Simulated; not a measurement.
**ClGeH$_{3}$···NH$_{3}$: density, localisation and related maps**

Input

```
crystal:
  periodic: [false, false, false]
  atoms:
    - { symbol: Ge, position_ang: [0.385417, 0.043662, -0.081374] }
    - { symbol: Cl, position_ang: [0.503239, -0.098773, 2.126396] }
    - { symbol: H, position_ang: [1.871824, -0.00847, -0.527251] }
    - { symbol: H, position_ang: [-0.25422, 1.395571, -0.439669] }
    - { symbol: H, position_ang: [-0.382664, -1.192112, -0.585964] }
    - { symbol: "N", position_ang: [-2.541389, -0.014307, 0.97194] }
    - { symbol: H, position_ang: [-3.284578, -0.702975, 0.821912] }
    - { symbol: H, position_ang: [-3.006589, 0.871002, 1.185483] }
    - { symbol: H, position_ang: [-2.04654, -0.293598, 1.843427] }
basis:
  gaussian: { orbitals: def2-mTZVP }
hamiltonian:
  xc: pbe
  dispersion: d4
relax:
  f_tol: 0.03
  max_steps: 50
output:
  orbitals: {}
```

Run with:

```sh
dft run input.yaml --threads 2 --pin off --max-ram 3072MiB --backend cpu --events-out ev --progress --plain --runs-dir out
```

The fields are those of the run's last geometry, not of the input's.

Method: RKS PBE-D4/def2-mTZVP.

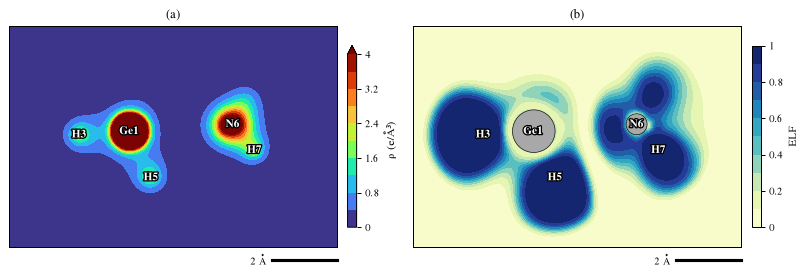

Figure 1. (a) electron density; (b) electron localisation function on the plane of atoms H3, Ge1 and H5. Grey discs cover the atomic cores in the ELF map.

Q: What do the fields say about this system?

A: The section cuts through Ge, H and N sites. Ge1···N6 (3.13 Å): the density falls to about 0.08 e/Å³ on the way; the ELF dips to about 0.05 between them. N–H (1.02 Å): ρ is about 2.7 e/Å³ halfway; the ELF climbs to about 1 towards the hydrogen, as it does in any bond to H; a covalent bond by its length. Ge–H (1.54 Å): ρ at the midpoint is about 1.1 e/Å³; the ELF climbs to about 1 towards the hydrogen.

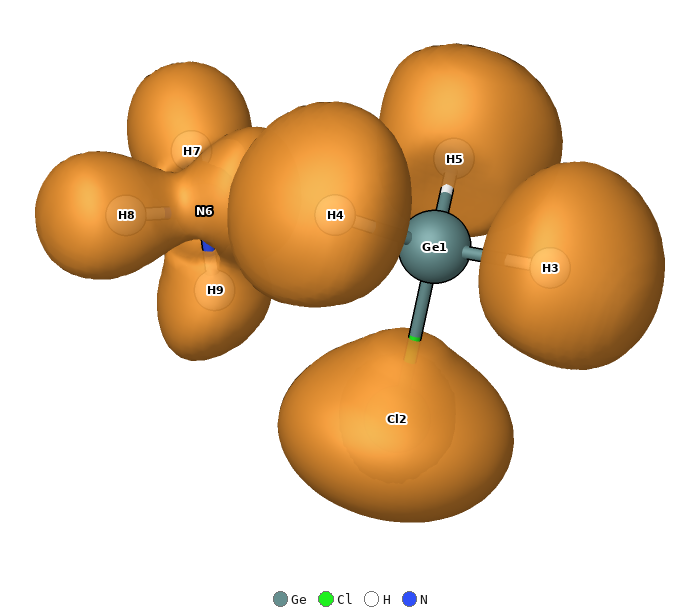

Figure 2. Isosurface of the ELF at 0.75 (orange), seen at a tilt. Core shells and regions of very low density are left out.

Q: Identify the bonds, lone pairs and shells in this picture.

A: The ELF exceeds this value in three regions around hydrogen nuclei, one region wrapped around Cl (its valence shell) and one joined region spread over several atoms (H, N), in which their bonds and any lone pairs are merged. Along the contacts the grid gives the following. Ge–Cl (2.20 Å): the ELF peaks at about 0.85 in the valence shell of Cl, 0.9 Å from its nucleus, and is about 0.65 at the midpoint.

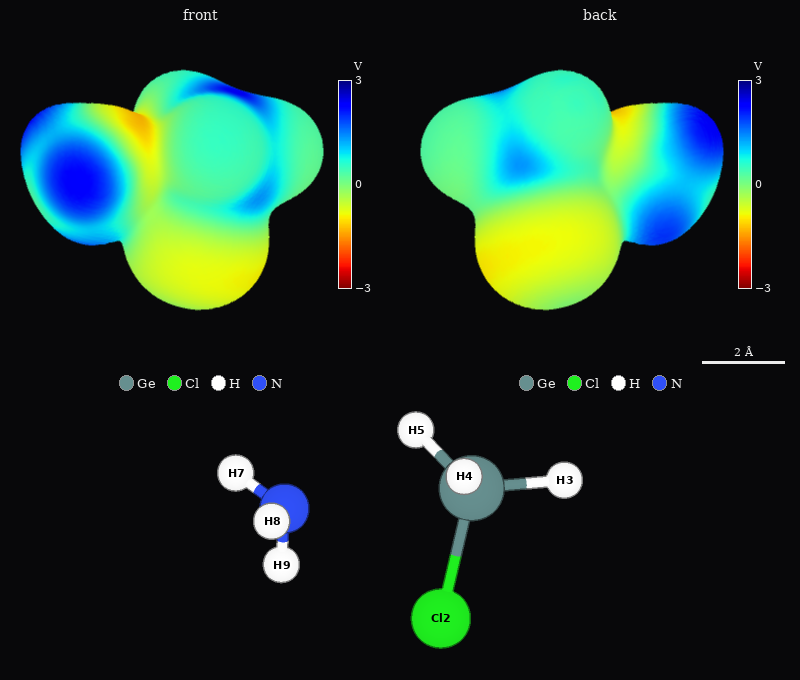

Figure 3. The electrostatic potential painted on the density surface at 0.004 e/bohr³, seen from the front and from behind; red is negative and blue positive. The bare structure is drawn below in the same view.

Q: Describe the electrostatic potential map.

A: The most negative region (about −1.2 V) lies over N6, the most positive (about +2.3 V) over Ge1, H7 and H8. N6 is a likely acceptor of a hydrogen bond.

The PBE-D4/def2-mTZVP relaxation behind this (9 atoms in its input) needed 9.7 s of wall time on 2 threads of Arm Neoverse V2, with a peak memory of 0.13 GiB. The host was shared with other jobs. The program was a development build.
